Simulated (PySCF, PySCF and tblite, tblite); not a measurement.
# C6H6F2: conformers and averaged spectra, part 3 of 3

PySCF and tblite. Atoms count from 0.

### 11 Couplings, conformer 4: B3LYP/pcJ-1+6-31G*

The job: settings as JSON, then the geometry in Å.

```
{"job": {"xc": "B3LYP", "basis": {"default": "6-31G*", "H": "pcJ-1", "F": "pcJ-1"}, "nuclei": ["H", "F", "P", "Si", "B"], "kind": "j"}, "charge": 0, "multiplicity": 1}
F      3.224575    -0.084226    -1.230978
C      2.870791    -0.076622     0.089238
C      1.614091    -0.043517     0.446000
C      0.547052    -0.016870     1.429379
C      0.187937    -0.005149     0.155279
C     -0.831254     0.024097    -0.892052
C     -2.241139     0.059484    -0.309040
F     -3.163778     0.087486    -1.323229
H      3.728109    -0.100160     0.740049
H      0.302556    -0.012043     2.462404
H     -0.716507    -0.857223    -1.531660
H     -0.669758     0.900469    -1.528438
H     -2.403312     0.958617     0.294574
H     -2.450041    -0.834814     0.287309
```

What it wrote:

```text
coarse grid: 12408 points
cycle   1  E = -431.7639172106  dE =  1.235e+00  |g| = 6.514e-01  |ddm| = 3.557e+00
cycle   2  E = -431.7150620396  dE =  4.886e-02  |g| = 9.250e-01  |ddm| = 1.221e+00
cycle   3  E = -431.8362646024  dE = -1.212e-01  |g| = 8.750e-02  |ddm| = 7.088e-01
cycle   4  E = -431.8376424496  dE = -1.378e-03  |g| = 3.658e-02  |ddm| = 1.122e-01
cycle   5  E = -431.8379316986  dE = -2.892e-04  |g| = 1.410e-02  |ddm| = 4.871e-02
cycle   6  E = -431.8379779374  dE = -4.624e-05  |g| = 3.916e-03  |ddm| = 1.557e-02
cycle   7  E = -431.8379810834  dE = -3.146e-06  |g| = 1.107e-03  |ddm| = 3.838e-03
final grid: 122688 points
cycle   8  E = -431.8100282767  dE = -9.652e-05  |g| = 7.867e-03  |ddm| = 2.750e-02
cycle   9  E = -431.8100184733  dE =  9.803e-06  |g| = 1.123e-02  |ddm| = 1.356e-02
cycle  10  E = -431.8100405161  dE = -2.204e-05  |g| = 1.250e-03  |ddm| = 8.107e-03
cycle  11  E = -431.8100407966  dE = -2.805e-07  |g| = 3.182e-04  |ddm| = 1.284e-03
cycle  12  E = -431.8100408093  dE = -1.268e-08  |g| = 2.182e-04  |ddm| = 4.848e-04
cycle  13  E = -431.8100408209  dE = -1.164e-08  |g| = 2.860e-05  |ddm| = 2.224e-04
cycle  14  E = -431.8100408211  dE = -1.612e-10  |g| = 1.165e-05  |ddm| = 3.516e-05
converged SCF energy = -431.8100408211

Indirect spin-spin couplings (Hz)
  i      j    bonds     total        FC       PSO       DSO        SD
  0 F    7 F    6      0.495     0.947     0.043    -0.359    -0.136
  0 F    8 H    2     94.563    86.751    11.719    -1.708    -2.198
  0 F    9 H    4      3.892     5.802    -0.651    -1.373     0.114
  0 F   10 H    5      0.244     0.084     0.044     0.217    -0.102
  0 F   11 H    5      0.245     0.086     0.044     0.217    -0.102
  0 F   12 H    6     -0.324    -0.048     0.306    -0.511    -0.071
  0 F   13 H    6     -0.323    -0.048     0.306    -0.510    -0.071
  7 F    8 H    6      0.557     0.604     0.637    -0.716     0.033
  7 F    9 H    5      0.427     0.576     0.563    -0.797     0.085
  7 F   10 H    3      6.706     5.573     1.720    -0.174    -0.412
  7 F   11 H    3      6.788     5.658     1.714    -0.172    -0.411
  7 F   12 H    2     52.065    46.537    10.254    -1.279    -3.447
  7 F   13 H    2     52.065    46.539    10.254    -1.279    -3.449
  8 H    9 H    4      1.816     2.077     0.474    -0.735         -
  8 H   10 H    5     -0.392    -0.012     0.644    -1.024         -
  8 H   11 H    5     -0.393    -0.013     0.644    -1.023         -
  8 H   12 H    6     -0.290    -0.046     0.455    -0.699         -
  8 H   13 H    6     -0.290    -0.047     0.455    -0.699         -
  9 H   10 H    4     -3.662    -3.114     0.986    -1.534         -
  9 H   11 H    4     -3.664    -3.116     0.986    -1.534         -
 10 H   11 H    2    -22.406   -22.196     1.644    -1.853         -
 10 H   12 H    3     12.559    13.489     1.854    -2.784         -
 10 H   13 H    3      4.927     4.995     0.204    -0.273         -
 11 H   12 H    3      4.871     4.943     0.212    -0.285         -
 11 H   13 H    3     12.555    13.484     1.855    -2.784         -
 12 H   13 H    2     -9.066    -8.458     1.561    -2.169         -
```

Wall time 33 s (1 thread of Arm Neoverse V1, shared host); peak memory 0.89 GiB.

Key values: HOMO -5.51 eV, LUMO -0.50 eV; dipole 3.25 D.

### 12 Averages: properties at PBE0/pcSseg-1

The job: settings as JSON, then the geometry in Å.

```
{"job": {"study": "conf", "smiles": "F/C=C1C=C/1CCF", "search": {"seed": 8007, "n_embed": 90, "ff_keep": 18, "window": 3.0, "nmax": 9, "temps": [250, 273.15, 298.15, 323.15, 373.15], "t_ref": 298.15, "order": 0.002}, "level": {"nmr": {"xc": "PBE0", "basis": "pcSseg-1"}, "j": {"xc": "B3LYP", "basis": {"default": "6-31G*", "H": "pcJ-1", "F": "pcJ-1"}, "nuclei": ["H", "F", "P", "Si", "B"]}}, "kind": "conf"}, "charge": 0, "multiplicity": 1}
F      2.015233    -1.691000     0.545988
C      2.348460    -0.434902     0.113629
C      1.415763     0.416357    -0.222232
C      0.931684     1.700314    -0.692478
C      0.019034     0.787193    -0.400196
C     -1.365789     0.327465    -0.291786
C     -1.459663    -0.914296     0.593761
F     -2.755085    -1.367217     0.612989
H      3.413127    -0.279523     0.096556
H      1.195258     2.671145    -1.031405
H     -1.738781     0.077992    -1.291466
H     -2.000879     1.124676     0.105999
H     -1.182782    -0.691481     1.628985
H     -0.836258    -1.727195     0.209488
```

What it wrote:

```text
conformer  sym    E(xTB)   E(DFT)   G(298.15 K)  weight  dipole/D
    1     C1      0.000    0.126    0.000   0.4040    3.371
    2     C1      0.324    0.000    0.200   0.2880    3.087
    3     C1      0.655    0.371    0.355   0.2218    2.882
    4     Cs      0.607    0.606    0.915   0.0862    3.143

mean shielding (ppm) by class
class atoms           250 K   273.15 K   298.15 K   323.15 K   373.15 K
  0 F  0            368.678    368.663    368.649    368.636    368.615
  1 C  1             59.856     59.854     59.852      59.85     59.847
  2 C  2             81.622     81.625     81.629     81.632     81.636
  3 C  3              64.96     64.965     64.969     64.972     64.978
  4 C  4             40.218     40.215     40.213     40.211     40.207
  5 C  5            155.965    155.946    155.928    155.912    155.886
  6 C  6            102.025    102.039    102.053    102.064    102.084
  7 F  7            415.638    415.674    415.708    415.738    415.786
  8 H  8             24.894     24.895     24.895     24.895     24.896
  9 H  9             24.328     24.328     24.328     24.328     24.328
 10 H  10,11         28.574     28.573     28.572     28.571     28.569
 11 H  12,13         26.494     26.495     26.497     26.499     26.501
```

Run time: 3.5 min. Hardware: 1 thread of Arm Neoverse V1, shared host. This counts the runs that the step sums up.

The search (ETKDG and KDG, MMFF94s, GFN2-xTB) embedded 90 structures, kept 6 distinct ones after the force field and 4 after xTB; 4 were carried on (window 3.0 kcal/mol at the search's own energies). Energies: PBE0/pcSseg-1 with D3(BJ).

The conformers at 298 K:

| no. | group | mirror pair | ΔE xTB | ΔE DFT | ΔG | weight (%) | μ (D) | C2–C4–C5–C6 (°) | C4–C5–C6–F7 (°) | A, B, C (GHz) |
| --- | --- | --- | --- | --- | --- | --- | --- | --- | --- | --- |
| 1 | C1 | yes | 0.00 | 0.13 | 0.00 | 40.4 | 3.37 | 18 | -176 | 2.94, 1.25, 0.89 |
| 2 | C1 | yes | 0.32 | 0.00 | 0.20 | 28.8 | 3.09 | 46 | 73 | 2.82, 1.35, 1.06 |
| 3 | C1 | yes | 0.66 | 0.37 | 0.35 | 22.2 | 2.88 | -178 | -67 | 5.37, 0.89, 0.80 |
| 4 | Cs | no | 0.61 | 0.61 | 0.92 | 8.6 | 3.14 | 180 | 180 | 5.19, 0.81, 0.71 |

Energies in kcal/mol. ΔG holds xTB vibrations and rotation, symmetry numbers and mirror pairs.

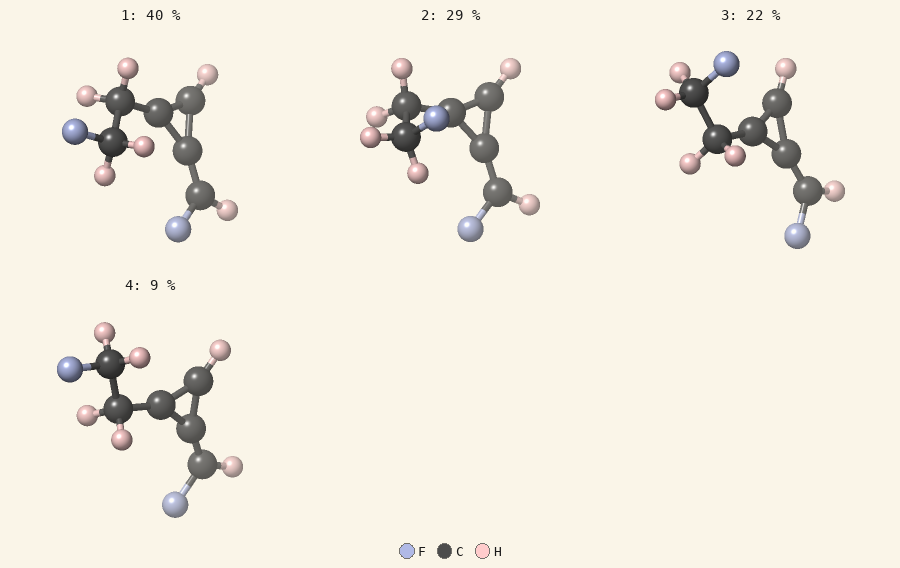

Conformers, most populated first.

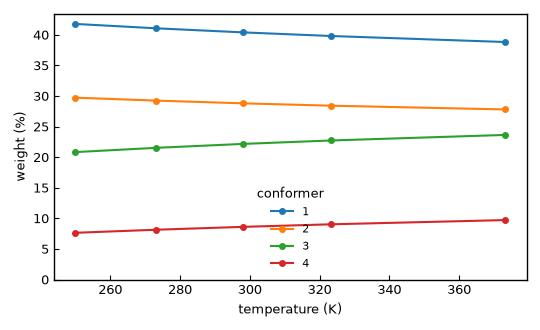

Weights against temperature.

How the weights hang on the way they are made:

| scheme | 1 | 2 | 3 | 4 | mean μ (D) |
| --- | --- | --- | --- | --- | --- |
| DFT free energy | 40 | 29 | 22 | 9 | 3.16 |
| DFT energy, symmetry counted | 32 | 40 | 21 | 7 | 3.14 |
| DFT energy alone | 30 | 37 | 20 | 13 | 3.14 |
| xTB energy, symmetry counted | 48 | 28 | 16 | 9 | 3.19 |
| xTB free energy | 56 | 19 | 15 | 10 | 3.22 |
| lowest conformer only | 100 | 0 | 0 | 0 | 3.37 |
| equal weights | 25 | 25 | 25 | 25 | 3.12 |
| conformers found from three starts alone | 44 | 32 | 24 | 0 | 3.16 |

Shifts against references run at the same level ($^{19}$F CFCl3 170.9, $^{1}$H TMS 31.72, $^{13}$C TMS 186.9 ppm of shielding), by class of atoms, at 298 K:

| atoms | environment | no. 1 | no. 2 | no. 3 | average |
| --- | --- | --- | --- | --- | --- |
| C4 | fully substituted alkene carbon | 144.8 | 148.9 | 147.9 | 146.7 |
| C1 | alkene CH | 126.7 | 127.5 | 127.1 | 127.1 |
| C3 | alkene CH | 121.3 | 123.1 | 122.0 | 122.0 |
| C2 | fully substituted alkene carbon | 105.0 | 105.8 | 105.9 | 105.3 |
| C6 | sp3 CH2 bonded to F | 85.4 | 85.0 | 84.1 | 84.9 |
| C5 | allylic sp3 CH2 | 29.4 | 31.9 | 32.4 | 31.0 |
| H9 | hydrogen on an alkene CH | 7.34 | 7.44 | 7.46 | 7.39 |
| H8 | hydrogen on an alkene CH | 6.78 | 6.90 | 6.81 | 6.82 |
| H12, H13 | hydrogen on an sp3 CH2 bonded to F | 5.26 | 5.28 | 5.11 | 5.22 |
| H10, H11 | hydrogen on an allylic sp3 CH2 | 3.20 | 3.02 | 3.12 | 3.14 |
| F0 | vinylic fluorine | -198.4 | -197.5 | -197.4 | -197.7 |
| F7 | fluorine on an sp3 carbon | -247.7 | -238.9 | -244.6 | -244.8 |

Couplings (Hz, B3LYP/pcJ-1+6-31G*; one pair named for each class), from conformers that hold 100 % of the weight:

| pair | bonds | no. 1 | no. 2 | no. 3 | average |
| --- | --- | --- | --- | --- | --- |
| F0–H8 | 2 | 97.8 | 97.9 | 95.2 | 97.0 |
| F7–H12 | 2 | 52.0 | 52.4 | 52.8 | 52.3 |
| H10–H11 | 2 | -20.6 | -16.9 | -22.4 | -20.1 |
| H12–H13 | 2 | -10.0 | -9.7 | -9.6 | -9.7 |
| F7–H10 | 3 | 6.7 | 28.2 | 26.3 | 17.3 |
| H10–H12 | 3 | 12.9 | 1.5 | 2.1 | 7.2 |
| H10–H13 | 3 | 5.5 | 7.7 | 7.4 | 6.5 |
| F0–H9 | 4 | 4.9 | 4.9 | 4.2 | 4.7 |
| H9–H10 | 4 | -3.1 | -1.9 | -3.5 | -2.9 |
| H8–H9 | 4 | 1.8 | 1.8 | 1.8 | 1.8 |

Effective distances for nuclear Overhauser effects, ⟨r⁻⁶⟩^(−1/6) over all pairs of two classes (Å): H10···H12 2.65; H8···H9 3.86; H9···H10 3.92; H9···H12 4.32.

### 13 What came out

This closing draws on all 3 parts.

| quantity | value |
| --- | --- |
| conformers | 4; the first in weight is no. 1 (C1), 40 % at 298 K |
| root-mean-square dipole | 3.17 D |
| averaged $^{13}$C shifts (PBE0/pcSseg-1) | 146.7, 127.1, 122.0, 105.3, 84.9, 31.0 ppm |
| averaged $^{1}$H shifts (PBE0/pcSseg-1) | 7.39, 6.82, 5.22, 3.14 ppm |
| averaged $^{19}$F shifts (PBE0/pcSseg-1) | -197.7, -244.8 ppm |

At 298 K conformer 1 holds 40 % of the ensemble (42 % at 250 K, 39 % at 373 K). It is not the lowest in DFT energy (no. 2 is): thermal terms favour it. xTB puts no. 1 lowest, DFT no. 2. Among conformers over 5 %, C4 differs by 4.1 ppm, while the average moves by 0.0 ppm from 250 to 373 K. Among vicinal couplings, F7–H10 differs most between the conformers listed (6.7 for no. 1, 28.2 for no. 2, 26.3 for no. 3; average 17.3 Hz).
